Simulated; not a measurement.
# 1T-MgF2 bilayer (AB) in a perpendicular field, part 2 of 4

Wanted: the out-of-plane response of the 1T-MgF2 bilayer (AB). A positive field points along +c.

Plane-wave DFT, PBE-D4, built-in PAW.

So far. Step 2 (Relaxation): The lattice constant a goes from 3.100 to 3.108 Å.

### 3. Atoms held, field 0

A sawtooth potential applies the field, turning back in the middle of the vacuum. With the dipole correction the typed value is the field outside the slab. The induced dipole is small, so the SCF threshold is tight.

The cell differs from the one that the last finished run ended in (c 36.355 → 24.202 Å).

The input, input.yaml:

```yaml
crystal:
  lattice:
    - [3.1084655925, 0.0, 0.0]
    - [-1.5542327963, 2.6920101699, 0.0]
    - [0.0, 0.0, 24.2017024661]
  atoms:
    - { symbol: F, position: [0.6666666667, 0.3333333333, 0.3718746651] }
    - { symbol: Mg, position: [0.0, 0.0, 0.4107609957] }
    - { symbol: F, position: [0.3333333333, 0.6666666667, 0.4493378286] }
    - { symbol: F, position: [0.0, 0.0, 0.5506621714] }
    - { symbol: Mg, position: [0.3333333333, 0.6666666667, 0.5892390043] }
    - { symbol: F, position: [0.6666666667, 0.3333333333, 0.6281253349] }
kpoints:
  mp_grid: { grid: [18, 18, 1] }
  band_path:
    path: [[0, 0, 0], [0.5, 0, 0], [0.33333333, 0.33333333, 0], [0, 0, 0]]
    npoints: 16
hamiltonian:
  xc: pbe
  dispersion: d4
scf:
  occupations: { method: fermi_dirac, width: 0.05 }
  convergence: { dr2_threshold: 1.0e-10 }
efield:
  axis: 3
  dipole_correction: true
  ramp_position: 0.97
  ramp_width: 0.06
  amplitude: 0
output:
  dos: { projected: true, e_range: [-6, 5] }
  bader: true
  write_potential: true
  write_density: true
  volumetric_format: npy
  elf: true
```

Command:

```
$ dft run input.yaml --threads 2 --pin off --max-ram 3072MiB --backend cpu --events-out ev --progress --plain --runs-dir out
```

Numbers of over 12 decimals in the logs are rounded to 6 here.

The program printed:

```text
[...]
Crystal: 6 atoms, lattice volume = 202.520 Å³
Basis set: ecut = 420 eV, 3933 PW (Γ)
Bands: 30, of which v1, the nominal top of the filled ones, is band 24 counted from 1 (23 counted from 0)
Symmetry: 6 space group operations
k-points: 37 of 324 (time reversal used)
[...]
SCF iter   1: F=—  HF=-7090.885349 eV  |F-HF|=—  |Δ(HF+E_count)|=         —  Δρ=7.82e-4  dr2=1.28e-3  ethr=1.77e-3  p=0.000 e·Å  D=1.72e-13 V/Å  ΔV_dip=-0.00 eV  dr2_dipole=1.79e-9  V_vac-E_F(+/−)=5.74/5.74 eV  ⟨swp⟩=8.1  Hψ=5749  notcnv=0
efield: sawtooth ramp at fractional position 0.9700 (set: `efield.ramp_position`, or a place that a band, a saddle search or an elastic batch's reference lends), width 0.0600; the density the first Hamiltonian is built on has a dipole p = 0.000 e·Å; the dipole correction subtracts the counter field D = 1.72e-13 V/Å, which shifts the + side's vacuum level by -0.00 eV against the − side's; the planar-averaged density in the ramp window peaks in size at 5.0e-6 e/Å³
[...]
SCF iter   2: F=—  HF=-7090.888641 eV  |F-HF|=—  |Δ(HF+E_count)|=   3.29e-3  Δρ=6.49e-4  dr2=4.90e-4  ethr=2.68e-6  p=-0.000 e·Å  D=-2.83e-5 V/Å  ΔV_dip=0.00 eV  dr2_dipole=1.17e-9  V_vac-E_F(+/−)=5.87/5.87 eV  ⟨swp⟩=3.0  Hψ=2652  notcnv=0  defer=29
[...]
SCF iter  10: F=-7090.888820 eV  HF=-7090.888820 eV  |F-HF|=3.18e-11  |Δ(HF+E_count)|=  1.36e-11  Δρ=6.21e-8  dr2=5.34e-12  ethr=1.00e-12  p=0.000 e·Å  D=2.16e-7 V/Å  ΔV_dip=-0.00 eV  dr2_dipole=1.55e-13  V_vac-E_F(+/−)=5.96/5.96 eV  ⟨swp⟩=3.0  Hψ=2031  notcnv=0
SCF 1 converged in 10 iterations: F = -7090.888820 eV  dr2 = 5.34e-12
[...]
NSCF: frozen V_eff on 49 k-points
efield: sawtooth ramp at fractional position 0.9700 (kept from the solve that this one continues, or follows in the run), width 0.0600; the density the first Hamiltonian is built on has a dipole p = 0.000 e·Å; the dipole correction subtracts the counter field D = 2.16e-7 V/Å, which shifts the + side's vacuum level by -0.00 eV against the − side's; the planar-averaged density in the ramp window peaks in size at 5.9e-7 e/Å³
[...]
SCF converged after 10 iterations
Free energy (F): -7090.888820 eV
[...]
Internal energy: -7090.888820 eV  (E = F + TS)
E sigma→0 (E₀):  -7090.888820 eV
Fermi energy:    -2.117733 eV
Dipole field:    D = -0.000000 V/Å  (p = -0.000000 e·Å, saw-weighted, corrected)
Work function:   Φ+ = 5.9648 eV   Φ− = 5.9649 eV
Levels:          The Fermi level and band energies are counted from a zero that moves with the ramp; work functions are not
[...]
--- Band table (eV; the first three rows and the last of 37) ---
  k-point 0: bands = [... 20 lower, -6.3323, -6.2914, -6.2914, -5.8843, 1.3594, 2.0882, 3.2947, 3.9570, ... 2 higher]
  k-point 1: bands = [... 20 lower, -6.3387, -6.2957, -6.2845, -5.8609, 1.4710, 2.1807, 3.3575, 4.0215, ... 2 higher]
  k-point 2: bands = [... 20 lower, -6.3568, -6.3088, -6.1708, -5.8192, 1.7897, 2.4477, 3.5449, 4.2144, ... 2 higher]
  k-point 36: bands = [... 20 lower, -6.1999, -6.1674, -6.1674, -6.1171, 7.6780, 7.6780, 7.7630, 8.1890, ... 2 higher]
--- Bader charges: 6 sites ---
  site symbol  charge [e]  shift [e]
     0      F     -0.8857     0.0025
     1     Mg      1.7720     0.0050
     2      F     -0.8863     0.0025
     3      F     -0.8863     0.0025
     4     Mg      1.7720     0.0050
     5      F     -0.8857     0.0025
  estimated error of the sums over rays = 3.0e-4 e
```

Wall time 1.8 min (2 threads of Arm Neoverse N1, shared host); peak memory 0.52 GiB.

Numbers from this step:

| Quantity | Value |
| --- | --- |
| gap on the k-mesh | 7.151 eV |
| dipole along the normal | -3.48e-7 e·Å |
| gap along the path | 7.151 eV |
| smallest direct gap along the path | 7.244 eV |
| ionisation energy, upper face | 9.639 eV |
| electron affinity, upper face | 2.488 eV |
| gap, the smaller of path and mesh | 7.151 eV |

Running mean over a fixed 2.5 Å (it still follows the layers) of the planar mean; the ramp of the sawtooth is left out. Table of electron's electrostatic potential energy less the Fermi level by z:

| z (Å) | electron's electrostatic potential energy less the Fermi level (eV) |
| --- | --- |
| 3 | 5.96 |
| 4 | 5.96 |
| 5 | 5.96 |
| 6 | 5.96 |
| 7 | 5.83 |
| 8 | 2.65 |
| 9 | -3.41 |
| 10 | -7.06 |
| 11 | -2.77 |
| 12 | 1.44 |
| 13 | -1.49 |
| 14 | -6.64 |
| 15 | -4.52 |
| 16 | 1.60 |
| 17 | 5.63 |
| 18 | 5.96 |
| 19 | 5.96 |
| 20 | 5.96 |
| 21 | 5.96 |

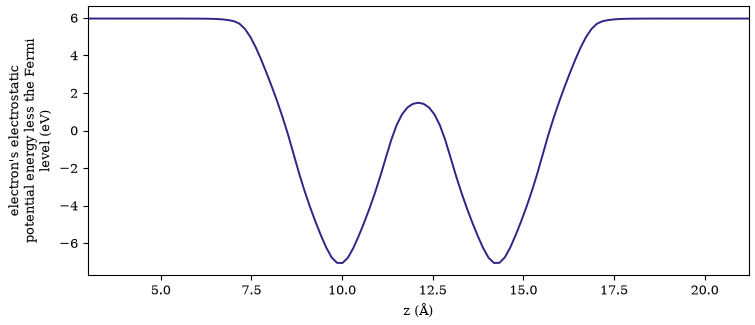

Electron's electrostatic potential energy less the Fermi level, plotted against z.

The density of states has structure finer than the step of the table below, so its rows give means over 0.5 eV, whole bins alone (the curve runs from -6 to 5 eV). Peaks (eV: height): -5.92: 18.2, -5.15: 8.86, -4.62: 12.4, -4.43: 21.8, -4.37: 18.6, -3.90: 18.4, -3.68: 20.7.

Density of states against energy, zero at the Fermi level of the run, which the smearing sets inside the gap; means over each step:

| energy (eV) | density of states (states/eV a cell) |
| --- | --- |
| -5.5 | 5.53 |
| -5.0 | 5.63 |
| -4.5 | 11.9 |
| -4.0 | 9.38 |
| -3.5 | 1.77 |
| -3.0 | 0 |
| -2.5 | 0 |
| -2.0 | 0 |
| -1.5 | 0 |
| -1.0 | 0 |
| -0.5 | 0 |
| 0.0 | 0 |
| 0.5 | 0 |
| 1.0 | 0 |
| 1.5 | 0 |
| 2.0 | 0 |
| 2.5 | 0 |
| 3.0 | 0 |
| 3.5 | 0.100 |
| 4.0 | 0.235 |
| 4.5 | 0.501 |

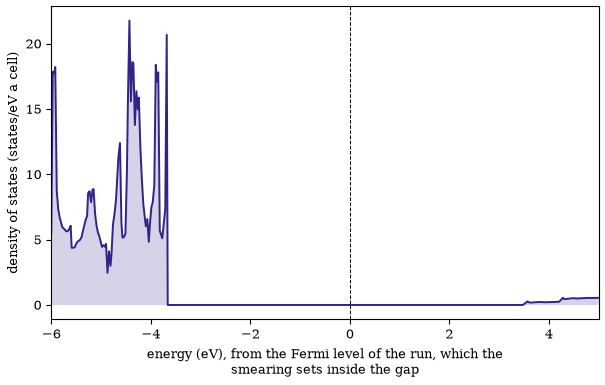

Density of states, plotted against energy.

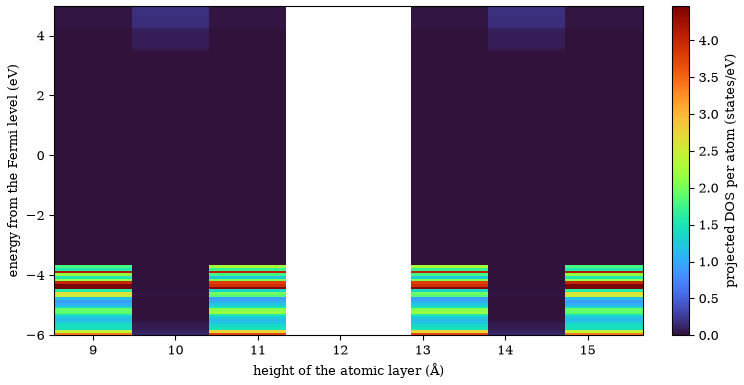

Projected DOS per atom over height of the atomic layer and energy from the Fermi level. Layers: F Mg F F Mg F from below.

The electronic bands at the labelled points (eV, zero at the Fermi level of the run, which the smearing sets inside the gap):

| point | band 21 | band 22 | band 23 | band 24 | band 25 | band 26 | band 27 | band 28 |
| --- | --- | --- | --- | --- | --- | --- | --- | --- |
| Γ | -4.21 | -4.17 | -4.17 | -3.77 | 3.48 | 4.21 | 5.41 | 6.07 |
| M | -4.34 | -4.26 | -4.16 | -3.92 | 8.65 | 8.77 | 9.02 | 9.27 |
| K | -4.08 | -4.05 | -4.05 | -4.00 | 9.80 | 9.80 | 9.88 | 10.31 |
| Γ | -4.21 | -4.17 | -4.17 | -3.77 | 3.48 | 4.21 | 5.41 | 6.07 |

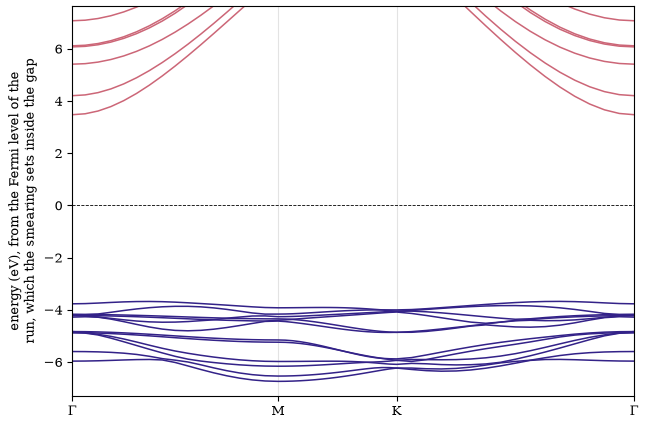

Electronic bands along the path; lines of filled and empty bands in two colours.

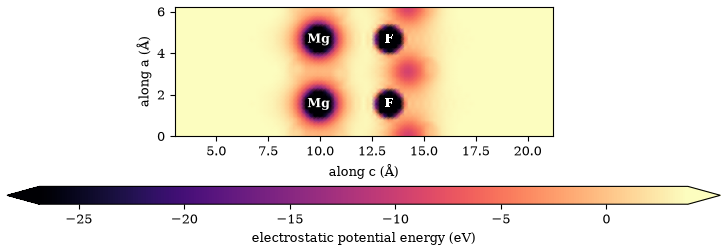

Electrostatic potential energy in the ca plane at fractional y = 0.000, with atoms of Mg and F within 0.2 Å of it. With pseudopotentials it is smooth inside the atoms' cores, unlike the true potential. The map starts off the cell's origin, so that atoms lie inside it. The far vacuum is left out of the map.

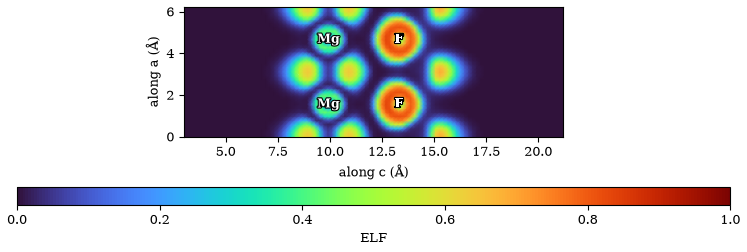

ELF in the ca plane at fractional y = 0.000, with atoms of Mg and F within 0.2 Å of it. It is the smooth field of the valence electrons, not physical close to the nuclei. The map starts off the cell's origin, so that atoms lie inside it. The far vacuum is left out of the map.

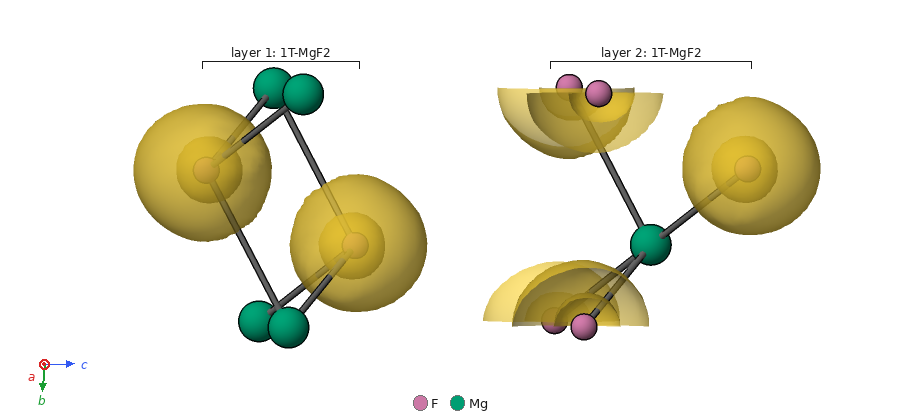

Surface of ELF = 0.75. Bonds to atoms that aren't drawn are left out.

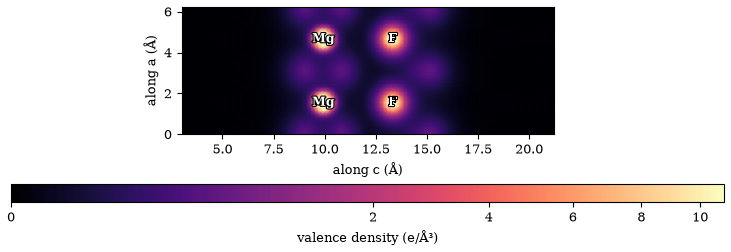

Valence density in the ca plane at fractional y = 0.000, with atoms of Mg and F within 0.2 Å of it. It is the smooth field of the valence electrons, not physical close to the nuclei. The map starts off the cell's origin, so that atoms lie inside it. The colour scale is stretched toward low values. The far vacuum is left out of the map.

The gap is 7.15 eV, with the valence edge 9.64 eV and the conduction edge 2.49 eV under the upper vacuum level.

### 4. Atoms held, field 0.1 V/Å

input.yaml, as its differences from that of step 3:

```diff
@@ -28,6 +28,4 @@
   ramp_width: 0.06
-  amplitude: 0
+  amplitude: 0.1
 output:
-  dos: { projected: true, e_range: [-6, 5] }
-  bader: true
   write_potential: true
@@ -35,2 +33 @@
   volumetric_format: npy
-  elf: true
```

The program printed:

```text
[...]
Crystal: 6 atoms, lattice volume = 202.520 Å³
Basis set: ecut = 420 eV, 3933 PW (Γ)
Bands: 30, of which v1, the nominal top of the filled ones, is band 24 counted from 1 (23 counted from 0)
Symmetry: 6 space group operations
k-points: 37 of 324 (time reversal used)
[...]
k-point 0: bands = [... 20 lower, -6.4155, -6.1883, -6.1883, -5.8596, 1.3294, 2.0959, 3.1774, 3.6453, ... 2 higher]
  k-point 1: bands = [... 20 lower, -6.3574, -6.2242, -6.1936, -5.8344, 1.4400, 2.1886, 3.2430, 3.7093, ... 2 higher]
  k-point 2: bands = [... 20 lower, -6.3958, -6.2089, -6.1855, -5.7879, 1.7553, 2.4558, 3.4387, 3.9005, ... 2 higher]
  k-point 36: bands = [... 20 lower, -6.3015, -6.2513, -6.0781, -6.0146, 7.5470, 7.7564, 7.7638, 8.1084, ... 2 higher]
[key lines of the parts left out:]
SCF converged after 12 iterations
Free energy (F): -7090.889759 eV
Fermi energy:    -2.107751 eV
Dipole field:    D = 0.016776 V/Å  (p = 0.018775 e·Å, saw-weighted, corrected)
```

Elapsed: 71 s, on 2 threads; peak memory 0.5 GiB; 79 s of CPU time.

The dipole is 0.0188 e·Å, and the gap 7.076 eV.

### 5. Single point, field -0.1 V/Å

input.yaml, as its differences from that of step 4:

```diff
@@ -28,3 +28,3 @@
   ramp_width: 0.06
-  amplitude: 0.1
+  amplitude: -0.1
 output:
```

The program printed:

```text
[...]
Crystal: 6 atoms, lattice volume = 202.520 Å³
Basis set: ecut = 420 eV, 3933 PW (Γ)
Bands: 30, of which v1, the nominal top of the filled ones, is band 24 counted from 1 (23 counted from 0)
Symmetry: 6 space group operations
k-points: 37 of 324 (time reversal used)
[...]
k-point 0: bands = [... 20 lower, -6.4155, -6.1883, -6.1883, -5.8596, 1.3294, 2.0959, 3.1774, 3.6453, ... 2 higher]
  k-point 1: bands = [... 20 lower, -6.3574, -6.2242, -6.1936, -5.8344, 1.4400, 2.1886, 3.2430, 3.7093, ... 2 higher]
  k-point 2: bands = [... 20 lower, -6.3958, -6.2089, -6.1855, -5.7879, 1.7553, 2.4558, 3.4387, 3.9005, ... 2 higher]
  k-point 36: bands = [... 20 lower, -6.3015, -6.2513, -6.0781, -6.0146, 7.5470, 7.7564, 7.7638, 8.1084, ... 2 higher]
[key lines of the parts left out:]
SCF converged after 12 iterations
Free energy (F): -7090.889759 eV
Fermi energy:    -2.107751 eV
Dipole field:    D = -0.016775 V/Å  (p = -0.018775 e·Å, saw-weighted, corrected)
```

Wall time 66 s (2 threads); peak memory 0.5 GiB; 80 s of CPU time.

The dipole is -0.0188 e·Å, and the gap 7.076 eV.

### 6. Atoms held, field 0.2 V/Å

input.yaml, as its differences from that of step 5:

```diff
@@ -28,3 +28,3 @@
   ramp_width: 0.06
-  amplitude: -0.1
+  amplitude: 0.2
 output:
```

The program printed:

```text
[...]
Crystal: 6 atoms, lattice volume = 202.520 Å³
Basis set: ecut = 420 eV, 3933 PW (Γ)
Bands: 30, of which v1, the nominal top of the filled ones, is band 24 counted from 1 (23 counted from 0)
Symmetry: 6 space group operations
k-points: 37 of 324 (time reversal used)
[...]
k-point 0: bands = [... 20 lower, -6.4698, -6.0631, -6.0631, -5.7952, 1.2449, 2.1048, 2.7829, 3.4082, ... 2 higher]
  k-point 1: bands = [... 20 lower, -6.4069, -6.1073, -6.0686, -5.7667, 1.3526, 2.1964, 2.8522, 3.4735, ... 2 higher]
  k-point 2: bands = [... 20 lower, -6.3543, -6.1731, -6.0844, -5.7122, 1.6591, 2.4606, 3.0598, 3.6677, ... 2 higher]
  k-point 36: bands = [... 20 lower, -6.4343, -6.3248, -5.9854, -5.8788, 7.3944, 7.7363, 7.7428, 8.0973, ... 2 higher]
[key lines of the parts left out:]
SCF converged after 12 iterations
Free energy (F): -7090.892575 eV
Fermi energy:    -2.101027 eV
Dipole field:    D = 0.033554 V/Å  (p = 0.037554 e·Å, saw-weighted, corrected)
```

The job ended after 63 s (2 threads; peak memory 0.5 GiB).

The dipole is 0.0376 e·Å, and the gap 6.895 eV.

### 7. Atoms held, field -0.2 V/Å

input.yaml, as its differences from that of step 6:

```diff
@@ -28,3 +28,3 @@
   ramp_width: 0.06
-  amplitude: 0.2
+  amplitude: -0.2
 output:
```

The program printed:

```text
[...]
Crystal: 6 atoms, lattice volume = 202.520 Å³
Basis set: ecut = 420 eV, 3933 PW (Γ)
Bands: 30, of which v1, the nominal top of the filled ones, is band 24 counted from 1 (23 counted from 0)
Symmetry: 6 space group operations
k-points: 37 of 324 (time reversal used)
[...]
k-point 0: bands = [... 20 lower, -6.4698, -6.0631, -6.0631, -5.7952, 1.2449, 2.1048, 2.7829, 3.4082, ... 2 higher]
  k-point 1: bands = [... 20 lower, -6.4069, -6.1073, -6.0686, -5.7667, 1.3526, 2.1964, 2.8522, 3.4735, ... 2 higher]
  k-point 2: bands = [... 20 lower, -6.3543, -6.1731, -6.0844, -5.7122, 1.6591, 2.4606, 3.0598, 3.6677, ... 2 higher]
  k-point 36: bands = [... 20 lower, -6.4343, -6.3248, -5.9854, -5.8788, 7.3944, 7.7363, 7.7428, 8.0973, ... 2 higher]
[key lines of the parts left out:]
SCF converged after 12 iterations
Free energy (F): -7090.892575 eV
Fermi energy:    -2.101027 eV
Dipole field:    D = -0.033554 V/Å  (p = -0.037554 e·Å, saw-weighted, corrected)
```

Elapsed: 67 s, on 2 threads; peak memory 0.5 GiB.

The dipole is -0.0376 e·Å, and the gap 6.895 eV.

### 8. Atoms held, field 0.35 V/Å

input.yaml, as its differences from that of step 7:

```diff
@@ -28,4 +28,6 @@
   ramp_width: 0.06
-  amplitude: -0.2
+  amplitude: 0.35
 output:
+  dos: { projected: true, e_range: [-6, 5] }
+  bader: true
   write_potential: true
@@ -33 +35,2 @@
   volumetric_format: npy
+  elf: true
```

The program printed:

```text
[...]
Crystal: 6 atoms, lattice volume = 202.520 Å³
Basis set: ecut = 420 eV, 3933 PW (Γ)
Bands: 30, of which v1, the nominal top of the filled ones, is band 24 counted from 1 (23 counted from 0)
Symmetry: 6 space group operations
k-points: 37 of 324 (time reversal used)
[...]
k-point 36: bands = [... 20 lower, -6.6340, -6.3748, -5.8419, -5.6708, 7.1373, 7.5349, 7.6797, 8.1922, ... 2 higher]
--- Bader charges: 6 sites ---
  site symbol  charge [e]  shift [e]
     0      F     -0.8894     0.0025
     1     Mg      1.7719     0.0050
     2      F     -0.8842     0.0026
     3      F     -0.8884     0.0025
     4     Mg      1.7720     0.0050
     5      F     -0.8819     0.0025
  estimated error of the sums over rays = 3.2e-4 e
[key lines of the parts left out:]
SCF converged after 12 iterations
Free energy (F): -7090.900322 eV
Fermi energy:    -2.123235 eV
Dipole field:    D = 0.058736 V/Å  (p = 0.065737 e·Å, saw-weighted, corrected)
```

Run time: 1.9 min. Hardware: 2 threads; peak memory 0.5 GiB; 2.1 min of CPU time.

The dipole is 0.0657 e·Å, and the gap 6.513 eV.

(Continued in part 3 of 4.)

[Logs are printed without paths, hosts, clocks, repeated set-up lines and the standing remarks that a program may print on its own settings, such as how far it seeks lower states.]

[Hosts, paths, dates, database ids (printed as entryN), source tags and the programs' standing remarks are cut or masked in the printed files.]

[Maps of the electrostatic potential energy from the program leave out the sawtooth potential of an applied field or a dipole correction, so their vacuum need not be flat; planar profiles and work functions include it.]
